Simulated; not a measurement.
## Run report: Te, single-point calculation

The run: single-point calculation of Te (P3₁21, 3 atoms in the cell). Method and program: DFT, LDA, all-electron LAPW, scalar-relativistic, no spin polarisation.

Figures and captions count atoms from 1; the log counts them from 0 in places.

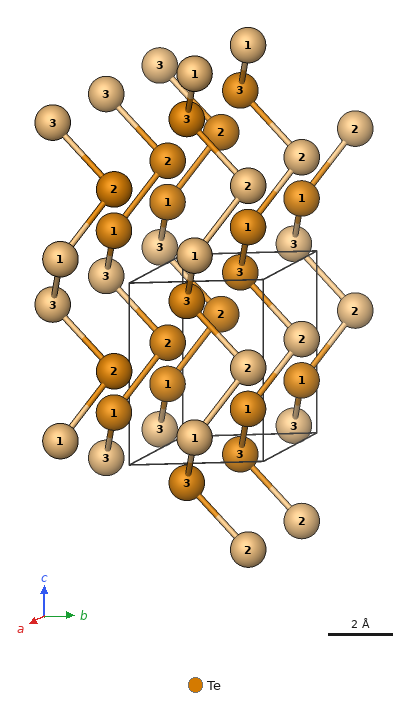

Fig. 1: The structure as given in the input (ball-and-stick view of the cell of the calculation, repeated 2 × 1 × 2, seen slightly off an axis; neighbours outside the cell are drawn fainter; atoms are numbered from 1 in the order of the input). Near neighbours in the crystal (not all of them lie inside the picture): Te has 2 Te at 2.90 Å.

Input
```yaml
crystal:
  lattice:
    - [4.2786477133, 0.0, 0.0]
    - [-2.1393238567, 3.7054176136, 0.0]
    - [0.0, 0.0, 5.9266340708]
  atoms:
    - { symbol: Te, position: [0.2862664705, 0.0, 0.3333333333] }
    - { symbol: Te, position: [0.0, 0.2862664705, 0.6666666667] }
    - { symbol: Te, position: [0.7137335295, 0.7137335295, 0.0] }
kpoints:
  mp_grid: { grid: [9, 9, 6] }
scf:
  occupations: { method: fermi_dirac, width: 0.05 }
hamiltonian:
  xc: lda
  pseudopotentials: { kind: all_electron, lapw: { basis_error: 0.0005 } }
output:
  forces: true
  stress: true
  eigenvalues: true
```

Command:
```bash
dft run input.yaml --threads 1 --pin off --max-ram 3072MiB --backend cpu --events-out ev --progress --plain --runs-dir out
```

Log
```
LAPW: plane waves up to 8.038 Å⁻¹, error target 5.0e-4 eV per atom; small_component_spin mean_spin; Te in spheres of 1.449 Å, 24 of its electrons in bands, Dirac shells [] (how accurate: hamiltonian.pseudopotentials.lapw.basis_error, Limitations)
Engine: dft, aarch64-unknown-linux-gnu
Pseudopotentials: kind: all_electron
Pseudopotential: Te, LAPW, valence charge 24, lapw/all_electron/scalar/gaussian/Te, Koelling and Harmon's equation, gaussian nucleus
Functional definition: SPW92
  exchange = slater_x
  correlation = pw_c
Crystal: 3 atoms, lattice volume = 93.962 Å³
Basis set: ecut = 246.1492319247961 eV, 819 PW (Γ), exchange–correlation at level 2
Bands: 44, of which v1, the nominal top of the filled ones, is band 36 counted from 1 (35 counted from 0)
Symmetry: 6 space group operations
Space group: P3121 (ITA 152), of the structure as read, at distance tolerance 4.5e-5 Å
k-points: 62 of 486 (time reversal used)
Non-local potential: Te, projectors of the file, none
Initial density: superposition of atomic densities (chi_scale 0.1, normalization cell)
Initial wavefunctions: plane waves of lowest kinetic energy (no species holds an atomic orbital)
Functional: x = slater, c = lda
iter 1 solved again at ethr=1.08e-4 eV; its pass at ethr=1.00e-1 eV (dr2=7.80e-2 eV) is discarded
SCF iter   1: F=—  HF=-554195.364171 eV  |F-HF|=—  |Δ(HF+E_count)|=         —  Δρ=1.10e-2  dr2=7.88e-2  ethr=1.08e-4  ⟨swp⟩=3.0  Hψ=18077  notcnv=0
preconditioner: auto → Kerker (q_TF=auto, 2.610 Å⁻¹)  [metal: Δε(μ)=0.054 eV  Ē_g=10.571 eV  σ=0.050 eV  W_gap=0.25  n_scr=22 (ndim 8)  ℏωp=16.3 eV  f_vac=0.045  D(μ)=0.12/eV (n_scr^D=0)]
SCF iter   2: F=—  HF=-554195.338725 eV  |F-HF|=—  |Δ(HF+E_count)|=   2.54e-2  Δρ=6.88e-3  dr2=3.35e-2  ethr=1.08e-4  ⟨swp⟩=2.0  Hψ=7952  notcnv=0
preconditioner: auto → Resta (q_TF=auto, 2.610 Å⁻¹)  ε∞=3.4  [insulator: Δε(μ)=0.209 eV  Ē_g=10.579 eV  σ=0.050 eV  W_gap=0.59  n_scr=22 (ndim 8)  ℏωp=16.3 eV  f_vac=0.046  D(μ)=0.13/eV (n_scr^D=0)  ε∞_Penn≈3.4]
iter 3 solved again at ethr=3.83e-6 eV; its pass at ethr=4.65e-5 eV (dr2=2.76e-3 eV) is discarded
SCF iter   3: F=—  HF=-554195.333037 eV  |F-HF|=—  |Δ(HF+E_count)|=   5.69e-3  Δρ=1.75e-3  dr2=2.75e-3  ethr=3.83e-6  ⟨swp⟩=2.0  Hψ=13489  notcnv=0
SCF iter   4: F=—  HF=-554195.332895 eV  |F-HF|=—  |Δ(HF+E_count)|=         —  Δρ=5.32e-4  dr2=3.22e-4  ethr=3.83e-6  ⟨swp⟩=2.0  Hψ=7953  notcnv=0
the basis was enlarged: its passes take 408.4 KiB over the memory plan, 1 of 1 planned eigensolver slots
SCF iter   5: F=—  HF=-554195.332850 eV  |F-HF|=—  |Δ(HF+E_count)|=   4.51e-5  Δρ=9.16e-5  dr2=1.07e-5  ethr=4.47e-7  ⟨swp⟩=2.0  Hψ=7953  notcnv=0
SCF iter   6: F=—  HF=-554195.332851 eV  |F-HF|=—  |Δ(HF+E_count)|=   6.19e-7  Δρ=3.23e-5  dr2=1.22e-6  ethr=1.49e-8  ⟨swp⟩=2.0  Hψ=7951  notcnv=0
SCF iter   7: F=—  HF=-554195.332851 eV  |F-HF|=—  |Δ(HF+E_count)|=   5.48e-7  Δρ=8.27e-6  dr2=9.54e-8  ethr=1.70e-9  ⟨swp⟩=2.8  Hψ=8054  notcnv=0
SCF iter   8: F=-554195.332851 eV  HF=-554195.332851 eV  |F-HF|=4.66e-9  |Δ(HF+E_count)|=   7.14e-8  Δρ=2.71e-6  dr2=9.52e-9  ethr=1.33e-10  ⟨swp⟩=2.0  Hψ=7951  notcnv=0
SCF 1 converged in 8 iterations: F = -554195.332851 eV  dr2 = 9.52e-9
SCF converged after 8 iterations
Free energy (F): -554195.332851 eV
Harris-Foulkes:  -554195.332851 eV  (|F-HF|=4.66e-9)
Internal energy: -554195.331685 eV  (E = F + TS)
E sigma→0 (E₀):  -554195.332268 eV
Entropy (-TS):   -0.001166 eV (-0.389 meV/atom)
Fermi energy:    11.955896 eV
--- Per-component energies (eV) ---
  E_band       = -3296.663912
  E_kinetic    = 585129.801653
  E_xc         = -13910.002161
  E_electrostatic = -1125415.131177  (all electrons and nuclei)
  E_smearing   = -0.001166  (= −TS)
  E_closure    = 0.000000  (closes the sum)
  E_atoms      = -554183.933423  (free atoms, spherical and without spin; not in F)
  Σ components = -554195.332851   (vs F -554195.332851, Δ=0.00e0)
  Basis errors (estimates in eV, not in F): energy 2.0e-4 per atom: plane waves 1.9e-4 (1.0e-4 summed), levels above the bands 8.6e-59, relativity 2.5e-9, radial functions 1.6e-5, core shells 2.1e-9; eigenvalues (radial functions only) 2.5e-7; not estimated: angular momenta, meshes, grids; target (lapw.basis_error) 5.0e-4; muffin-tin radii Te 1.449 Å
--- Forces (eV/Å), atoms counted from 1 ---
  atom   1  Te    -0.00276884    -0.00000000     0.00000000
  atom   2  Te     0.00138442    -0.00239788     0.00000000
  atom   3  Te     0.00138442     0.00239788     0.00000000
  max |Σ_I F_I| component: 1.04e-17 eV/Å
--- Stress (GPa, compression-positive) ---
        0.010366      -0.000000      -0.000000
       -0.000000       0.010366      -0.000000
       -0.000000      -0.000000       0.024804
  P = ⅓ Tr σ = 0.0152 GPa (0.152 kbar)
--- Band table (eV; the first three rows and the last of 62) ---
  k-point 0: bands = ["-147.5338", "-147.5336", "-147.5336", "-97.8076", "-97.8076", "-97.8055", "-97.7775", "-97.7761", "-97.7761", "-97.6688", "-97.6688", "-97.6687", "-25.4588", "-25.4588", "-25.4115", "-25.4115", "-25.4103", "-25.3461", "-25.3154", "-25.3154", "-25.3129", "-25.2929", "-25.2844", "-25.2844", "-25.2687", "-25.2565", "-25.2565", "-2.1923", "1.2584", "1.2584", "8.9575", "9.3108", "9.3108", "10.1012", "10.1012", "10.7242", "12.9282", "12.9282", "13.6154", "16.7689", "16.7689", "18.1462", "18.1462", "18.2288"]
  k-point 1: bands = ["-147.5337", "-147.5336", "-147.5335", "-97.8079", "-97.8071", "-97.8055", "-97.7774", "-97.7764", "-97.7759", "-97.6688", "-97.6688", "-97.6687", "-25.4679", "-25.4464", "-25.4160", "-25.4112", "-25.4056", "-25.3529", "-25.3170", "-25.3133", "-25.3128", "-25.2923", "-25.2850", "-25.2848", "-25.2649", "-25.2620", "-25.2519", "-2.0891", "0.2749", "2.2912", "8.7542", "8.9975", "9.4291", "10.2210", "10.3967", "10.7777", "12.6896", "12.7302", "13.3197", "16.1619", "17.6093", "17.6115", "17.8876", "18.3786"]
  k-point 2: bands = ["-147.5337", "-147.5336", "-147.5335", "-97.8081", "-97.8066", "-97.8058", "-97.7773", "-97.7767", "-97.7757", "-97.6688", "-97.6688", "-97.6688", "-25.4733", "-25.4325", "-25.4190", "-25.4144", "-25.3976", "-25.3686", "-25.3172", "-25.3146", "-25.3102", "-25.2907", "-25.2863", "-25.2862", "-25.2662", "-25.2575", "-25.2500", "-1.7813", "-0.5826", "3.2008", "8.0784", "9.0998", "9.3414", "10.4917", "10.8561", "10.9300", "12.2699", "12.3387", "12.7069", "15.7210", "17.1206", "17.2902", "18.8411", "19.2042"]
  k-point 61: bands = ["-147.5337", "-147.5337", "-147.5335", "-97.8081", "-97.8062", "-97.8062", "-97.7770", "-97.7770", "-97.7757", "-97.6688", "-97.6688", "-97.6688", "-25.4731", "-25.4177", "-25.4177", "-25.4134", "-25.3806", "-25.3806", "-25.3187", "-25.3187", "-25.3048", "-25.2949", "-25.2848", "-25.2848", "-25.2748", "-25.2748", "-25.2394", "0.0257", "0.0257", "1.2237", "6.3454", "6.3675", "6.3675", "11.0530", "11.9194", "11.9316", "11.9316", "12.8038", "12.8038", "17.9850", "18.2593", "18.2593", "19.2262", "19.3675"]
```

Key numbers

```json
{"quantity": "outcome", "value": "converged"}
{"quantity": "space group (tolerance 0.01 Å)", "value": "P3₁21 (152)"}
{"quantity": "electrons in bands (core shells apart)", "value": "72"}
{"quantity": "free energy", "value": "−554195.3329 eV"}
{"quantity": "Fermi energy", "value": "11.956 eV"}
{"quantity": "pressure", "value": "0.02 GPa"}
{"quantity": "largest force (length of the vector)", "value": "0.003 eV/Å"}
{"quantity": "hardware", "value": "1 thread of Arm Neoverse V2, 24 GiB of memory available, shared host"}
{"quantity": "wall time", "value": "83 s"}
{"quantity": "peak memory", "value": "0.47 GiB"}
```
